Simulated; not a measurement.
# Quasiparticle gap of Ge3F2 (fluorine-terminated (110) film, 3 layers), part 2 of 2

Aim: the quasiparticle gap of Ge3F2 (fluorine-terminated (110) film, 3 layers), starting from PBEsol.

PBEsol, then G0W0 on it, plane waves, PAW. Known limits of the many-body steps: not at the basis limit; coarse mesh for a sheet; no spin-orbit coupling.

So far. Step 3 (Bands along the symmetry lines): The gap is indirect, with the least direct gap 0.36 eV higher.

## 4. The quasiparticle correction

G0W0 replaces the xc potential by the self-energy, built once from these orbitals. Only a window of levels is corrected, while the sums run over the empty bands that the input names. This step takes PAW set soft_1 files.

This step: G0W0 on PBEsol, plane waves, PAW; PAW set soft_1.

input.yaml reads:

```yaml
crystal:
  lattice:
    - [4.000810168, 0.0, 0.0]
    - [0.0, 5.658, 0.0]
    - [0.0, 0.0, 36.8]
  atoms:
    - { symbol: Ge, position: [0.0, 0.0031341128, 0.4458517281] }
    - { symbol: Ge, position: [0.0, 0.7493803981, 0.5] }
    - { symbol: Ge, position: [0.5, 0.5006196019, 0.5] }
    - { symbol: Ge, position: [0.5, 0.2468658872, 0.4458517281] }
    - { symbol: Ge, position: [0.0, 0.0031341128, 0.5541482719] }
    - { symbol: Ge, position: [0.5, 0.2468658872, 0.5541482719] }
    - { symbol: F, position: [0.0, 0.8189139309, 0.4079086255] }
    - { symbol: F, position: [0.5, 0.4310860691, 0.4079086255] }
    - { symbol: F, position: [0.0, 0.8189139309, 0.5920913745] }
    - { symbol: F, position: [0.5, 0.4310860691, 0.5920913745] }
  periodic: [true, true, false]
kpoints:
  mp_grid: { grid: [4, 4, 1] }
hamiltonian:
  xc: pbesol
  pseudopotentials: { kind: paw, paw: { folder: soft_1 }, xc_functional: pbe }
scf:
  occupations: { method: fixed }
  convergence: { dr2_threshold: 1.0e-10 }
gw:
  n_empty_bands: 1228
  ecut_chi: 75.0
  qp_bands: [v3, c3]
  qp_kpoints: band_edges
  screening: { model: contour_deformation }
```

Started as:

```bash
$ dft run input.yaml --threads 3 --pin off --max-ram 92160MiB --backend cuda --events-out ev --progress --plain --runs-dir out --devices 1 --max-vram 13GiB
```

Numbers of over 12 decimals in the logs are rounded to 6 here.

Log:

```text
GPUs: using 1 of 1 available (devices: 1).
[...]
GPU FFT provider: cuFFT
GPU libraries: cuBLAS 13.8.2, cuFFT 12.4.0, cuSOLVER 12.3.4
Crystal: 10 atoms, lattice volume = 833.026 Å³
Basis set: ecut = 420 eV, 16365 PW (Γ)
Bands: 68, of which v1, the nominal top of the filled ones, is band 56 counted from 1 (55 counted from 0)
Symmetry: 8 space group operations
[...]
k-points: 9 of 16
[...]
GPU buffer pool allocated for 270000 grid points (all kernels)
[...]
SCF iter   1: F=—  HF=-28724.721005 eV  |F-HF|=—  |Δ(HF+E_count)|=         —  Δρ=3.65e-2  dr2=1.10e1  ethr=3.10e-3  ⟨swp⟩=5.4  Hψ=2510  notcnv=0  defer=83
[...]
SCF iter  12: F=-28721.944605 eV  HF=-28721.944605 eV  |F-HF|=5.57e-10  |Δ(HF+E_count)|=  1.64e-10  Δρ=5.03e-8  dr2=2.71e-11  ethr=1.00e-12  ⟨swp⟩=19.4  Hψ=3306  notcnv=0
SCF 1 converged in 12 iterations: F = -28721.944605 eV  dr2 = 2.71e-11
[...]
the band table was solved once the SCF had ended and its energy, with any forces and stress, was formed, with the checks that follow a solve (3019 applications of the Hamiltonian). They found nothing against the state; the energy, forces and stress were not computed again (output.eigenvalues in the input reference)
[...]
G₀W₀ screening: q 1/9
[... further progress lines ...]
SCF converged after 12 iterations
Free energy (F): -28721.944605 eV
[...]
Internal energy: -28721.944605 eV  (E = F + TS)
E sigma→0 (E₀):  -28721.944605 eV
Fermi energy:    -6.777018 eV
[...]
--- Band table (eV; the first three rows and the last of 9) ---
  k-point 0: bands = [... 52 lower, -8.9310, -8.5611, -7.5357, -6.7770, -5.8384, -5.5608, -5.0060, -4.6385, ... 8 higher]
  k-point 1: bands = [... 52 lower, -8.7313, -8.3075, -7.4967, -7.2493, -6.1703, -5.2322, -5.2209, -4.3306, ... 8 higher]
  k-point 2: bands = [... 52 lower, -8.3417, -7.8589, -7.6152, -7.4576, -6.1702, -5.5378, -5.0304, -4.1287, ... 8 higher]
  k-point 8: bands = [... 52 lower, -8.8030, -8.8030, -8.6961, -8.6961, -5.2495, -5.2495, -3.3494, -3.3494, ... 8 higher]
  ° read free of the cell's end (the report's vacuum.weakly_bound_levels)
--- G₀W₀: contour deformation, 7 samples at zero and on the imaginary axis and 1 off it, 16 q-points, 1228 empty bands' worth ---
  eigenvalues of the whole cell's RPA ε∞ on this k-mesh (on a slab, of 1 + 4πα/V) = 1.1707, 2.4674, 11.8152; static W/v taken at q = 0 is 0.387799
  gw.qp_kpoints: band_edges: 5 of 9 stored k-points solved, in 1 pass; an edge of the gap read off the rows below is read off those points alone
    valence top: of the k-points left out ik 5 came nearest to being solved in a further pass, in band 56 (counted from 1, as in the quasiparticle table): it holds the edge there only if its correction is more favourable than any solved in that band by at least 1.117 eV; those differ by 0.130 eV
    conduction bottom: of the k-points left out ik 3 came nearest to being solved in a further pass, in band 57 (counted from 1, as in the quasiparticle table): it holds the edge there only if its correction is more favourable than any solved in that band by at least 0.538 eV; those differ by 0.403 eV
    ik  band        ε_KS         Σx   Σc(E_QP)       V_xc       Z   E_QP_lin       E_QP  E_QP is
     0    54     -8.5611   -16.2798     1.5159   -14.3939  0.6883    -8.9442    -8.9310  root
     0    55     -7.5357   -18.0254     1.9174   -15.6576  0.6804    -8.0087    -7.9860  root
     0    56     -6.7770   -16.7414     1.1683   -15.2062  0.6987    -7.1558    -7.1439  root
     0    57     -5.8384   -14.1268    -3.4842   -18.3700  0.6986    -5.0084    -5.0793  root
     0    58     -5.5608    -7.4452    -3.7244   -11.4519  0.7063    -5.2718    -5.2784  root
     0    59     -5.0060    -7.9587    -3.6254   -11.9318  0.7035    -4.6482    -4.6584  root
     1    54     -8.3075   -18.5813     2.1205   -16.0430  0.6804    -8.7414    -8.7254  root
     1    55     -7.4967   -18.2139     1.9405   -15.8170  0.6848    -7.9742    -7.9532  root
     1    56     -7.2493   -16.8717     1.4170   -15.0564  0.6931    -7.6621    -7.6476  root
     1    57     -6.1703   -10.9893    -3.4168   -14.9176  0.7040    -5.6290    -5.6588  root
     1    58     -5.2322    -9.9673    -3.5197   -13.9374  0.7008    -4.7623    -4.7817  root
     1    59     -5.2209    -8.2810    -3.6993   -12.3306  0.7032    -4.8594    -4.8706  root
     2    54     -7.8589   -18.2356     2.1230   -15.6323  0.6771    -8.3649    -8.3393  root
     2    55     -7.6152   -18.0480     1.7870   -15.8628  0.6896    -8.0276    -8.0134  root
     2    56     -7.4576   -18.3993     1.9690   -15.9721  0.6860    -7.9367    -7.9158  root
     2    57     -6.1702    -9.9966    -3.3760   -13.7787  0.7027    -5.7486    -5.7642  root
     2    58     -5.5378   -11.1257    -3.4879   -15.1536  0.7025    -4.9660    -4.9977  root
     2    59     -5.0304    -7.9959    -3.6402   -11.9520  0.7006    -4.7056    -4.7145  root
     6    54     -9.5799   -19.7415     3.1923   -15.9726  0.6707   -10.2046   -10.1565  root
     6    55     -8.4031   -19.0377     2.4807   -16.0605  0.6777    -8.9255    -8.8996  root
     6    56     -8.4031   -19.0377     2.4807   -16.0605  0.6777    -8.9255    -8.8996  root
     6    57     -5.1131    -8.9108    -3.5599   -12.8263  0.7003    -4.7459    -4.7574  root
     6    58     -5.1131    -8.9108    -3.5599   -12.8263  0.7003    -4.7459    -4.7574  root
     6    59     -4.4752    -8.4935    -3.6658   -12.5081  0.7022    -4.1158    -4.1264  root
     8    54     -8.8030   -19.1429     2.7181   -15.9027  0.6701    -9.3556    -9.3251  root
     8    55     -8.6961   -17.1936     1.8756   -14.9035  0.6816    -9.1271    -9.1106  root
     8    56     -8.6961   -17.1936     1.8756   -14.9035  0.6816    -9.1271    -9.1106  root
     8    57     -5.2495   -11.3573    -3.3755   -15.2331  0.6990    -4.7237    -4.7492  root
     8    58     -5.2495   -11.3573    -3.3755   -15.2331  0.6990    -4.7237    -4.7492  root
     8    59     -3.3494    -8.0549    -4.0696   -12.5130  0.6878    -2.9461    -2.9610  root
```

Wall time 1.8 min (1 × NVIDIA H100 80GB HBM3 (shared by 6 runs) with 3 threads of AMD EPYC 7R13 (Zen 3), shared host); peak memory 6.9 GiB; 3.2 min of CPU time.

This step gave:

* bands summed: 1284
* plane waves in the screening matrix: 1193
* q-points in the mesh: 16
* G0W0 gap on the mesh: 1.380 eV
* k of the valence top: 0, 0, 0
* k of the conduction bottom: 0, -0.5, 0
* starting gap on the mesh: 0.6067 eV
* Z at the valence top: 0.6987
* Z at the conduction bottom: 0.7027
* least direct G0W0 gap on the computed points: 1.865 eV

The gap on the mesh goes from 0.61 eV to 1.38 eV, a correction of +0.77 eV. Between the two edge states, bare exchange in place of the xc potential would open the gap by 5.32 eV, and correlation takes back 4.54 eV. The start differs from the 0.58 eV found before because this mesh misses an edge.

Limits: finite bands, cutoff and mesh; coarse mesh for a sheet; no spin-orbit coupling. v1 is the top filled band, c1 the lowest empty one. The levels before and after the correction (eV, zero at the valence-band top of each column):

```
           conduction bottom  valence top
Kohn-Sham               0.61         0.00
     G0W0               1.38         0.00
```

```
                   level  occupation  energy (eV)
Kohn-Sham           Γ v3           2       -1.784
Kohn-Sham           Γ v2           2       -0.759
Kohn-Sham           Γ v1           2        0.000
Kohn-Sham           Γ c1           0        0.939
Kohn-Sham           Γ c2           0        1.216
Kohn-Sham           Γ c3           0        1.771
Kohn-Sham  (0 -0.5 0) v3           2       -1.082
Kohn-Sham  (0 -0.5 0) v2           2       -0.838
Kohn-Sham  (0 -0.5 0) v1           2       -0.681
Kohn-Sham  (0 -0.5 0) c1           0        0.607
Kohn-Sham  (0 -0.5 0) c2           0        1.239
Kohn-Sham  (0 -0.5 0) c3           0        1.747
     G0W0           Γ v3           2       -1.787
     G0W0           Γ v2           2       -0.842
     G0W0           Γ v1           2        0.000
     G0W0           Γ c1           0        2.065
     G0W0           Γ c2           0        1.865
     G0W0           Γ c3           0        2.485
     G0W0  (0 -0.5 0) v3           2       -1.195
     G0W0  (0 -0.5 0) v2           2       -0.870
     G0W0  (0 -0.5 0) v1           2       -0.772
     G0W0  (0 -0.5 0) c1           0        1.380
     G0W0  (0 -0.5 0) c2           0        2.146
     G0W0  (0 -0.5 0) c3           0        2.429
```

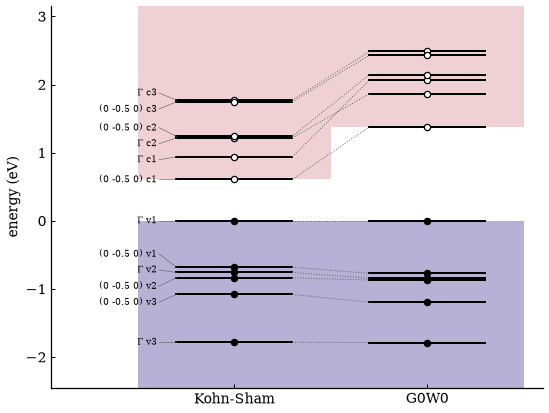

Levels before and after the correction. Shaded: valence and conduction bands. Filled marks are occupied levels, open marks empty ones.

How the two edges are built up, in eV (the quasiparticle level is the starting level plus Σx plus Σc less Vxc):

```
 run               edge  start      Σx     Σc     Vxc     Z     QP
G0W0        valence top  -6.78  -16.74   1.17  -15.21  0.70  -7.14
G0W0  conduction bottom  -6.17  -10.00  -3.38  -13.78  0.70  -5.76
```

The mesh misses an edge: the PBEsol gap is 0.61 eV on it and 0.58 eV over path and its own mesh together. Taking the shift of +0.77 eV as rigid gives 1.35 eV for the zone.

## 5. Spin-orbit coupling

The many-body steps leave out spin-orbit coupling, so its effect is taken from a two-component run, with twice the bands.

This step: DFT, PBEsol with spin-orbit coupling, plane waves, PAW; PAW set soft_1.

Edit input.yaml of step 4 so:

```diff
@@ -18,14 +18,28 @@
 kpoints:
-  mp_grid: { grid: [4, 4, 1] }
+  mp_grid: { grid: [6, 4, 1] }
+  band_path:
+    path:
+      - [0.0, 0.0, 0.0]
+      - [0.5, 0.0, 0.0]
+      - [0.5, 0.5, 0.0]
+      - [0.0, 0.5, 0.0]
+      - [0.0, 0.35, 0.0]
+      - [0.0, 0.1, 0.0]
+    npoints: 1
 hamiltonian:
   xc: pbesol
-  pseudopotentials: { kind: paw, paw: { folder: soft_1 }, xc_functional: pbe }
+  pseudopotentials: { kind: paw_fr, paw: { folder: soft_1 }, xc_functional: pbe }
 scf:
-  occupations: { method: fixed }
-  convergence: { dr2_threshold: 1.0e-10 }
-gw:
-  n_empty_bands: 1228
-  ecut_chi: 75.0
-  qp_bands: [v3, c3]
-  qp_kpoints: band_edges
-  screening: { model: contour_deformation }
+  occupations: { method: fermi_dirac, width: 0.02 }
+  n_extra_bands: 14
+magnetization:
+  noncollinear: true
+  spin_orbit: true
+output:
+  eigenvalues: true
+  forces: true
+  stress: true
+  write_density: true
+  write_potential: true
+  elf: true
+  volumetric_format: npy
```

Log:

```text
[...]
GPUs: using 1 of 1 available (devices: 1).
[...]
non-collinear run that drives no moment, with spin-orbit: no starting moment large enough to seed its density (crystal.atoms[].spin), no starting occupations that ask for one, no magnetisation constraint and no magnetic field, so the semilocal B_xc is pinned to zero
[...]
GPU FFT provider: cuFFT
GPU libraries: cuBLAS 13.8.2, cuFFT 12.4.0, cuSOLVER 12.3.4
Crystal: 10 atoms, lattice volume = 833.026 Å³
Basis set: ecut = 420 eV, 16365 PW (Γ), exchange–correlation on 54×80×500 points (8 copies of the dense FFT grid, shifted against one another)
Bands: 126, of which v1, the nominal top of the filled ones, is band 112 counted from 1 (111 counted from 0)
Symmetry: 8 space group operations + 8 with time reversal
[...]
k-points: 12 of 24
Projection manifold: j_resolved (fully-relativistic pseudo-atomic orbitals)
[...]
GPU buffer pool allocated for 270000 grid points (all kernels)
[...]
SCF iter   1: F=—  HF=-28725.430678 eV  |F-HF|=—  |Δ(HF+E_count)|=         —  Δρ=3.64e-2  dr2=1.09e1  dr2_m=0.00e0 (ungated)  ethr=3.10e-3  |M|=0.00e0 ∫|m|=0.00e0 μB  |m|>n=0.0e0 m-floor=0.0e0 τ_xc=0.0e0  β_m=0.30  ⟨swp⟩=8.4  Hψ=4371  notcnv=0  defer=10
[...]
spin=Noncollinear: Resta preconditioning applied to the charge; magnetization (m_x, m_y, m_z) channels mix plain (no charge-response kernel on spin).
[...]
site 7: m = (+0.0000, +0.0000, +0.0000) μB, |m| = 0.0000 μB  (R = 0.72 Å)
  site 8: m = (+0.0000, +0.0000, +0.0000) μB, |m| = 0.0000 μB  (R = 0.72 Å)
  site 9: m = (+0.0000, +0.0000, +0.0000) μB, |m| = 0.0000 μB  (R = 0.72 Å)
Free energy (F): -28722.656268 eV
[...]
Internal energy: -28722.656268 eV  (E = F + TS)
E sigma→0 (E₀):  -28722.656268 eV
Entropy (-TS):   -0.000000 eV (-0.000 meV/atom)
Fermi energy:    -6.492292 eV
[...]
--- Forces (eV/Å), atoms counted from 1 ---
  atom   1  Ge    -0.00000000    -0.00376049     0.00151993
  atom   2  Ge    -0.00000000     0.00370753     0.00000000
  atom   3  Ge     0.00000000    -0.00370753    -0.00000000
  atom   4  Ge     0.00000000     0.00376049     0.00151993
  atom   5  Ge    -0.00000000    -0.00376049    -0.00151993
  atom   6  Ge     0.00000000     0.00376049    -0.00151993
  atom   7  F     -0.00000000    -0.00006652    -0.00102125
  atom   8  F      0.00000000     0.00006652    -0.00102125
  atom   9  F     -0.00000000    -0.00006652     0.00102125
  atom  10  F      0.00000000     0.00006652     0.00102125
  max |Σ_I F_I| component: 8.67e-19 eV/Å
--- 2D stress c σ (N/m, compression-positive) ---
        2.452804      -0.000000       0.000000
       -0.000000       0.629640       0.000000
        0.000000       0.000000       0.000000
  P = ½ c Tr σ = 1.5412 N/m
--- Band table (eV; the first three rows and the last of 12) ---
  k-point 0: bands = [... 108 lower, -7.5468, -7.5468, -6.7887, -6.7887, -5.8429, -5.8429, -5.5649, -5.5649, ... 10 higher]
  k-point 1: bands = [... 108 lower, -7.5058, -7.5058, -7.2594, -7.2594, -6.1742, -6.1742, -5.2416, -5.2416, ... 10 higher]
  k-point 2: bands = [... 108 lower, -7.6376, -7.6376, -7.4523, -7.4523, -6.1734, -6.1734, -5.5417, -5.5417, ... 10 higher]
  k-point 11: bands = [... 108 lower, -8.6862, -8.6862, -8.6862, -8.6862, -5.2581, -5.2581, -5.2581, -5.2581, ... 10 higher]
[key lines of the parts left out:]
SCF converged after 9 iterations
Magnetization: |M| = 0.0000 μB,  M = (+0.0000, +0.0000, +0.0000) μB
```

It took 12 s on 1 × NVIDIA H100 80GB HBM3 (shared by 6 runs) with 3 threads; peak memory 2.3 GiB; 23 s of CPU time.

This step gave:

```yaml
gap: 0.5818 eV
valence_top_at: Γ
conduction_bottom_at: k = (0.000, 0.350, 0.000)
least_direct_gap: 0.9409 eV
cell_height: 36.8 Å
thickness_between_outer_atoms: 6.778 Å
ionisation_potential_top_face: 6.789 eV
electron_affinity_top_face: 6.207 eV
```

The gap is that of PBEsol.

With spin-orbit coupling the PBEsol gap goes from 0.581 eV to 0.582 eV, a change of +0.001 eV, read at the same corners and edge points and on the mesh. Added to the G0W0 gap, 1.354 eV (1.380 eV on the mesh, less 0.026 eV for edges off it), it gives 1.355 eV.

## 6. What came out

| Quantity | Value |
| --- | --- |
| PBEsol gap | 0.58 eV, indirect |
| G0W0 gap on the mesh | 1.38 eV, from k = Γ to k = (0.000, -0.500, 0.000) |
| G0W0 gap over the zone (rigid shift) | 1.35 eV |
| with the spin-orbit change | 1.35 eV |
| GW settings | 4×4×1 mesh, 1228 empty bands, screening to 75 eV, PAW set soft_1 files |
| known limits | not at the basis limit; coarse mesh for a sheet |

**Reading.** G0W0 changes the gap by +0.77 eV, from 0.61 eV to 1.38 eV on the mesh: the valence edge shifts by −0.37 eV and the conduction edge by +0.41 eV on the run's own scale; in a sheet such absolute shifts are far from their band limit. Z is 0.70 and 0.70 at the edges. The GW step took 1.8 min, about 10 times the 10 s of the PBEsol step. The run is at finite bands, cutoff and mesh; with a second rung (552 bands and 41 eV gave 1.24 eV, 1284 bands and 75 eV 1.38 eV), a line in one over the bands estimates the limit at 1.49 eV on this mesh. In a film the band edges may be surface states, so its gap need not approach the bulk's. At these cutoffs the gaps of films stand short of the band limit, often by tenths of an eV, while the trend with thickness is less touched. The mesh in the plane is coarse for a sheet; gap and any exciton binding can still move on denser ones.

[Paths, hosts, dates, memory and timing lines, banners, echoed tables and standing remarks are left out of the program output.]

[Logs are printed without paths, hosts, clocks, repeated set-up lines and the standing remarks that a program may print on its own settings, such as how far it seeks lower states.]

[Runs of the session that timed out or met a known fault of the program may be left out.]

[Cells called generated may have been cut or substituted from an entry of the Crystallography Open Database or the Materials Project.]

[Hosts, paths, dates, database ids (printed as entryN), source tags and the programs' standing remarks are cut or masked in the printed files.]
